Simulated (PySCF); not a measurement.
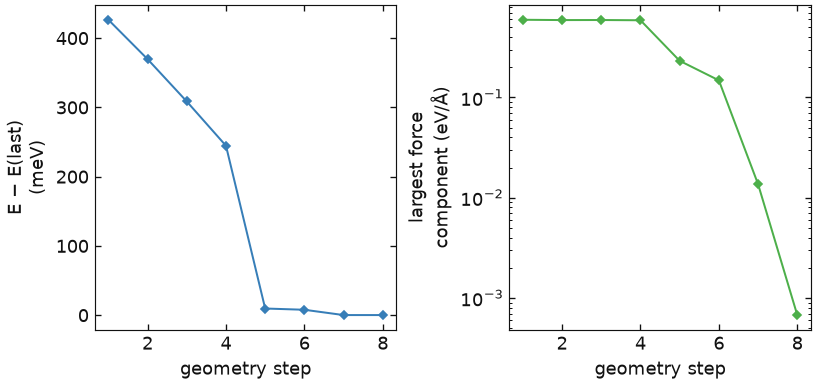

History of a geometry optimisation. The start has point group C2v, which is kept. A held symmetry can leave a saddle point.

System: ClSr₂ molecule (charge +1).
Method: RKS-based PBE0, Cl def2-TZVP, Sr def2-TZVP with ECP28; non-relativistic Hamiltonian with scalar-relativistic core potentials; density fitting (PySCF).

How did the optimisation end?

Answer. The optimisation met its thresholds at geometry 8, counting the start as the first. The energy fell by about 430 meV from the first step to the last. The largest force component goes from about 0.59 eV/Å at the start to 7 × 10⁻⁴ eV/Å at the end.

By which step was nine tenths of the energy gained?

Answer. By step 5 of 8.

Run time: the PySCF run behind this (3 atoms in its input) took 8.6 s of wall time on 4 threads (processor not recorded).
